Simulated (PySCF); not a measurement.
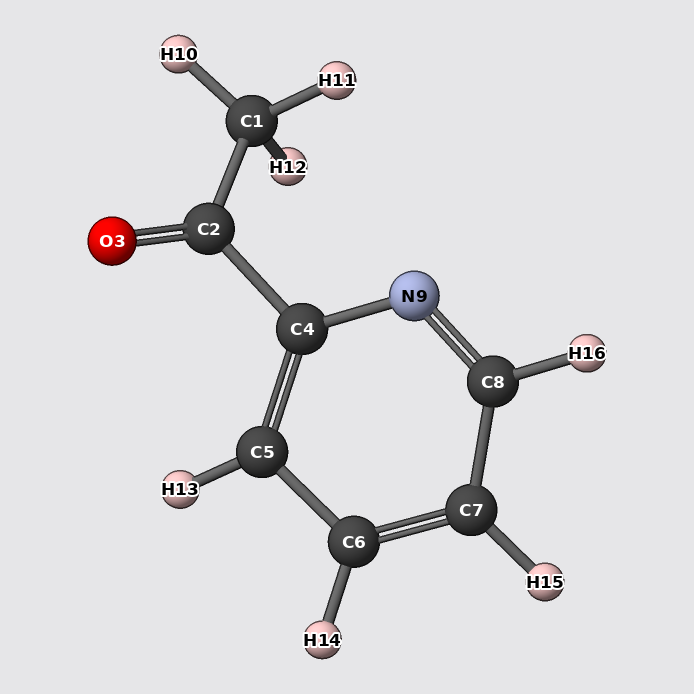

The questions are on isotropic NMR shieldings of the C atoms. Geometry: a frame of a GFN2-xTB molecular-dynamics simulation, not a minimum. Level of theory: GIAO PBE0/pcSseg-1 NMR shielding, non-relativistic, gas phase (PySCF 2.14.0).

> Which C atom is the most shielded (lowest chemical shift)?

C1 (159.8 ppm).

> Which C atom is the least shielded (highest chemical shift)?

C2 (−17.6 ppm).

> How wide is the range of C shifts?

177.4 ppm.

Give the isotropic NMR shieldings of the C atoms atom by atom.

| atom | σ (ppm) |
| --- | --- |
| C1 | 159.8 |
| C2 | −17.6 |
| C4 | 26.0 |
| C5 | 57.9 |
| C6 | 40.0 |
| C7 | 56.1 |
| C8 | 37.1 |

Timing: the PBE0/pcSseg-1 NMR shielding run behind this (16 atoms in its input) took 62 s of wall time on one thread (processor not recorded).
